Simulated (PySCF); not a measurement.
# C$_{2}$H$_{8}$OSi$_{3}$ (SMILES O=C1C[SiH2][SiH2][SiH2]1): what the fields show

```xyz
14

O     0.0887   -1.5773    2.0568
C     0.1456   -1.1785    0.9122
C    -1.0558   -1.0841    0.0272
Si   -1.4602    0.7750   -0.2813
Si    0.7288    1.5437   -0.5603
Si    1.7637   -0.4067    0.1832
H    -1.8988   -1.6163    0.4669
H    -0.8200   -1.5346   -0.9378
H    -2.1874    1.2820    0.8868
H    -2.4079    0.8075   -1.4021
H     1.0340    2.7494    0.2222
H     1.0576    1.9320   -1.9395
H     2.2316   -1.2955   -0.8882
H     2.7795   -0.3968    1.2316
```

Geometry: GFN2-xTB.

Method: PySCF 2.14.0, PBE0/pcSseg-1, SCF density, gas phase, non-relativistic.

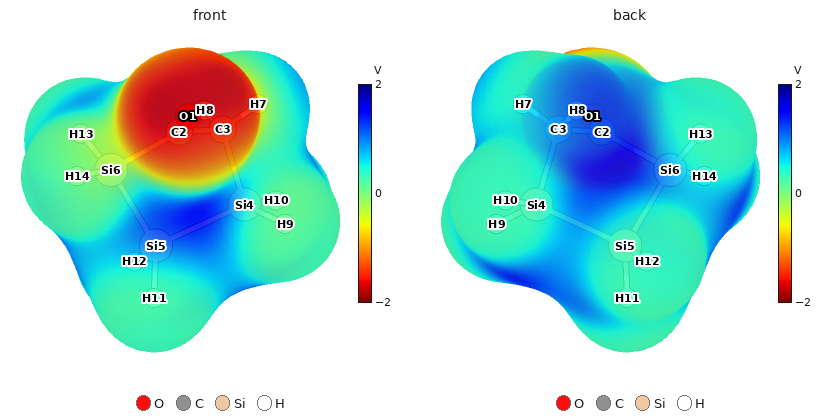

Figure 1. The electrostatic potential painted on the density surface at 0.002 e/bohr³, seen from the front and from behind; red is negative and blue positive.

> Describe the electrostatic potential map.

The most negative region (about −1.7 V, or −39 kcal/mol for a unit charge) lies over O1, the most positive (about +1.5 V, or +35 kcal/mol for a unit charge) over Si4, Si5 and Si6. O1 is a likely acceptor of a hydrogen bond.

> What dipole moment does the calculation give?

Its dipole moment is 2.77 D.

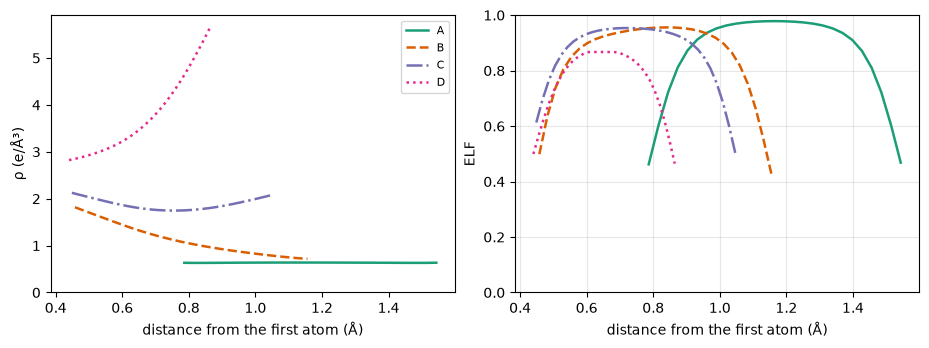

Figure 2. Total electron density and ELF along straight lines between neighbouring atoms. The curves leave out the atomic cores.

> Which curve belongs to which contact (C–C, C–O, C–Si and Si–Si)? The first atom named is at distance zero.

Curve A: Si–Si (2.33 Å): ρ is about 0.64 e/Å³ halfway; the ELF peaks at about 1 between the atoms (a shared electron pair). Curve B: C–Si (1.93 Å): ρ is about 0.86 e/Å³ halfway; the ELF peaks at about 0.95 between the atoms, as expected for a covalent bond. Curve C: C–C (1.50 Å): the density is about 1.7 e/Å³ at the midpoint; the ELF peaks at about 0.95 between the atoms, as expected for localised, covalent bonding. Curve D: C–O (1.21 Å): the density is about 3.3 e/Å³ at the midpoint; the ELF peaks at about 0.85 between the atoms; a multiple bond.

The PBE0/pcSseg-1 NMR shielding run behind this (14 atoms in its input) took 48 s (wall time) on one thread of Arm Neoverse N1, with a peak memory of 0.75 GiB. The host was shared with other jobs.
